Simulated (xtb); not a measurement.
# C2H4AlClO (SMILES C=C[O][AlH][Cl]) at GFN1-xTB

Aim: the vertical singlet–triplet gap of C2H4AlClO at GFN1-xTB, from 2 runs. 

Program for the calculation: xtb 6.7.1.

18 further runs of the same task are left out: 1 that didn't finish, 17 set aside as unsound or not needed.

## (1) The system as given

The species is C2H4AlClO (9 atoms), meant as a singlet with charge 0. As SMILES, `C=C[O][AlH][Cl]`. Geometry: a GFN2-xTB relaxation, a rough one for these elements and not checked as a minimum. This is one conformer, not always the lowest.

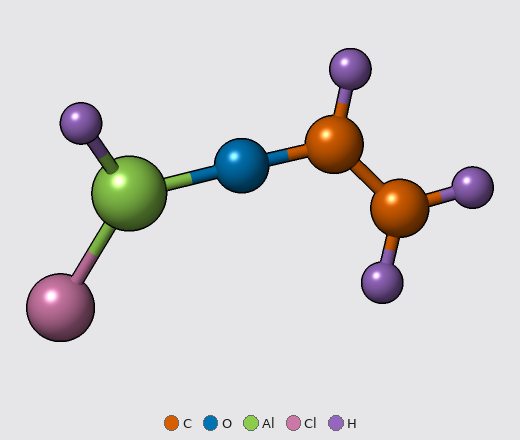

The structure, seen from a chosen angle (carbon orange, oxygen blue, aluminium green, chlorine pink, hydrogen purple).

## (2) Energy and gradient at GFN1-xTB

Contents of input.xyz:

```xyz
9

C     -0.54620     0.87360     1.54347
C     -0.56181    -0.25495     0.85834
O      0.03770    -0.41536    -0.34085
Al     0.81110    -0.60304    -1.78891
Cl     1.17602     0.88448    -3.11048
H     -1.03571     0.94636     2.49636
H     -0.04259     1.74768     1.16774
H     -1.06315    -1.14643     1.21950
H      1.22463    -2.03234    -2.04518
```

Started as:

```bash
$ xtb input.xyz -u 0 --grad --gfn 1 --json > xtb.out 2> xtb.err
```

What it wrote:

```text
* xtb version 6.7.1
[...]
          :  # basis functions                  40          :
[...]
          :  # electrons                        28          :
[...]
          :  Hamiltonian                  GFN1-xTB          :
[...]
          :  net charge                          0          :
          :  unpaired electrons                  0          :
[...]
   *** convergence criteria satisfied after 11 iterations ***
[...]
         ::                     SUMMARY                     ::
         :::::::::::::::::::::::::::::::::::::::::::::::::::::
         :: total energy             -16.726922342104 Eh    ::
         :: gradient norm              0.035062455400 Eh/a0 ::
         :: HOMO-LUMO gap              4.801146474938 eV    ::
         ::.................................................::
         :: SCC energy               -16.876989980385 Eh    ::
         :: -> electrostatic           0.042099640965 Eh    ::
         :: repulsion energy           0.152847559294 Eh    ::
         :: dispersion energy         -0.002779921013 Eh    ::
         :: halogen bond corr.         0.000000000000 Eh    ::
         :: add. restraining           0.000000000000 Eh    ::
         :: total charge               0.000000000000 e     ::
         :::::::::::::::::::::::::::::::::::::::::::::::::::::
[...]
        14        2.0000           -0.4132616             -11.2454 (HOMO)
        15                         -0.2368228              -6.4443 (LUMO)
[...]
     #   Z sym  total        # sym  WBO       # sym  WBO       # sym  WBO
 ---------------------------------------------------------------------------
     1   6 C    3.977 --     2 C    1.894     6 H    0.977     7 H    0.967
                             3 O    0.102
     2   6 C    3.914 --     1 C    1.894     3 O    1.010     8 H    0.958
     3   8 O    2.269 --     4 Al   1.094     2 C    1.010     1 C    0.102
     4  13 Al   3.432 --     5 Cl   1.343     3 O    1.094     9 H    0.901
     5  17 Cl   1.447 --     4 Al   1.343
     6   1 H    1.003 --     1 C    0.977
     7   1 H    1.000 --     1 C    0.967
     8   1 H    1.004 --     2 C    0.958
     9   1 H    0.998 --     4 Al   0.901
 ---------------------------------------------------------------------------
[...]
          | TOTAL ENERGY              -16.726922342104 Eh   |
          | GRADIENT NORM               0.035062455400 Eh/α |
          | HOMO-LUMO GAP               4.801146474938 eV   |
           -------------------------------------------------
[...]
```

Standard error:

```text
normal termination of xtb
```

Wall time 0.076 s (1 thread of Intel Xeon Platinum 8259CL at 2.50GHz (Skylake/Cascade Lake), shared host).

## (3) The triplet, same level

Contents of start.xyz:

```xyz
9

C     -0.546200     0.873600     1.543470
C     -0.561810    -0.254950     0.858340
O      0.037700    -0.415360    -0.340850
Al     0.811100    -0.603040    -1.788910
Cl     1.176020     0.884480    -3.110480
H     -1.035710     0.946360     2.496360
H     -0.042590     1.747680     1.167740
H     -1.063150    -1.146430     1.219500
H      1.224630    -2.032340    -2.045180
```

Started as:

```bash
$ xtb start.xyz --json --gfn 1 --grad --uhf 2 > xtb.out 2> xtb.err
```

What it wrote:

```text
* xtb version 6.7.1
[...]
          :  # basis functions                  40          :
[...]
          :  # electrons                        28          :
[...]
          :  Hamiltonian                  GFN1-xTB          :
[...]
          :  net charge                          0          :
          :  unpaired electrons                  2          :
[...]
   *** convergence criteria satisfied after 19 iterations ***
[...]
         ::                     SUMMARY                     ::
         :::::::::::::::::::::::::::::::::::::::::::::::::::::
         :: total energy             -16.531740324771 Eh    ::
         :: gradient norm              0.263375222696 Eh/a0 ::
         :: HOMO-LUMO gap              0.092534701997 eV    ::
         ::.................................................::
         :: SCC energy               -16.681807963053 Eh    ::
         :: -> electrostatic           0.033628734125 Eh    ::
         :: repulsion energy           0.152847559294 Eh    ::
         :: dispersion energy         -0.002779921013 Eh    ::
         :: halogen bond corr.         0.000000000000 Eh    ::
         :: add. restraining           0.000000000000 Eh    ::
         :: total charge               0.000000000000 e     ::
         :::::::::::::::::::::::::::::::::::::::::::::::::::::
[...]
        15        0.8569           -0.2295295              -6.2458 (HOMO)
        16        0.1431           -0.2261289              -6.1533 (LUMO)
[...]
     #   Z sym  total        # sym  WBO       # sym  WBO       # sym  WBO
 ---------------------------------------------------------------------------
     1   6 C    3.175 --     2 C    1.066     6 H    0.979     7 H    0.969
     2   6 C    3.323 --     3 O    1.173     1 C    1.066     8 H    0.959
     3   8 O    2.293 --     2 C    1.173     4 Al   0.997
     4  13 Al   3.273 --     5 Cl   1.282     3 O    0.997     9 H    0.848
     5  17 Cl   1.397 --     4 Al   1.282
     6   1 H    1.004 --     1 C    0.979
     7   1 H    1.001 --     1 C    0.969
     8   1 H    1.003 --     2 C    0.959
     9   1 H    0.956 --     4 Al   0.848
 ---------------------------------------------------------------------------
[...]
          | TOTAL ENERGY              -16.531740324771 Eh   |
          | GRADIENT NORM               0.263375222696 Eh/α |
          | HOMO-LUMO GAP               0.092534701997 eV   |
           -------------------------------------------------
[...]
```

Standard error:

```text
normal termination of xtb
```

It took 0.055 s on 1 thread of Intel Xeon Platinum 8259CL at 2.50GHz (Skylake/Cascade Lake), shared host.

## (4) Outcome

At GFN1-xTB:

```
                                        quantity         value
                           singlet: total energy  -16.72692 Eh
                          singlet: dipole moment        1.61 D
                            singlet: HOMO energy     -11.25 eV
                            singlet: LUMO energy      -6.44 eV
                          singlet: HOMO–LUMO gap       4.80 eV
                      singlet: dispersion energy  -7.30 kJ/mol
               singlet: largest force on an atom    1.449 eV/Å
                           triplet: total energy  -16.53174 Eh
                          triplet: dipole moment        2.64 D
            triplet: HOMO energy (partly filled)      -6.25 eV
                            triplet: LUMO energy      -6.15 eV
                      triplet: dispersion energy  -7.30 kJ/mol
               triplet: largest force on an atom    9.544 eV/Å
vertical energy of the triplet above the singlet      5.311 eV
```

**Reading.** The method runs without spin polarisation, so open shells lack the exchange term that lowers high spin: such gaps come out too high and can have the wrong sign. The largest force (singlet) is 1.45 eV/Å: the shape isn't a stationary point for this species at this level. At this shape the triplet lies 5.31 eV (512 kJ/mol) above the singlet.
